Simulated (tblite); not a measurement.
```xyz
18
charge 0, multiplicity 1
C    -2.6326   -0.2463   -0.7020
C    -1.3307   -0.1985   -0.9945
C    -0.4174   -0.0104    0.1376
C     1.0080    0.0542   -0.0792
C     1.7634   -0.0326   -1.2257
C     3.1109    0.1000   -0.8282
C     3.0865    0.2574    0.5243
O     1.8291    0.2315    0.9850
C    -1.0118    0.0927    1.3473
Si   -2.8748   -0.0465    1.1587
H    -3.3838   -0.3813   -1.4621
H    -0.9293   -0.2881   -1.9930
H     1.4069   -0.1732   -2.2254
H     3.9761    0.0814   -1.4593
H     3.8698    0.3921    1.2443
H    -0.4342    0.2328    2.2450
H    -3.5987    1.1744    1.5178
H    -3.4460   -1.2335    1.7976
```

Describe the molecule in this file.

Formula C₈H₈OSi. As SMILES it reads `C1=CC(c2ccco2)=C[SiH2]1`. Independent rings (smallest set): 2 of 5 members, 1 of them aromatic. Among its groups: alkene, Si–H bond. This geometry has Cs symmetry. Coordination, clear cases only: 8 C trigonal planar; 1 O bent.

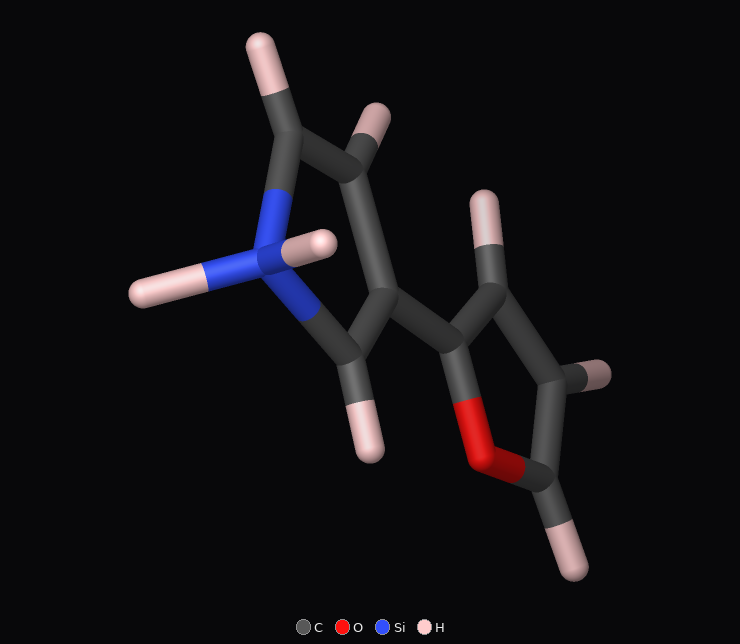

Source: calculation with tblite.

Run time: the GFN2-xTB harmonic vibrations run behind this (18 atoms in its input) took 1.4 s of wall time on one thread of Arm Neoverse N1, with a peak memory of 0.18 GiB. The host was shared with other jobs, which can slow a run.
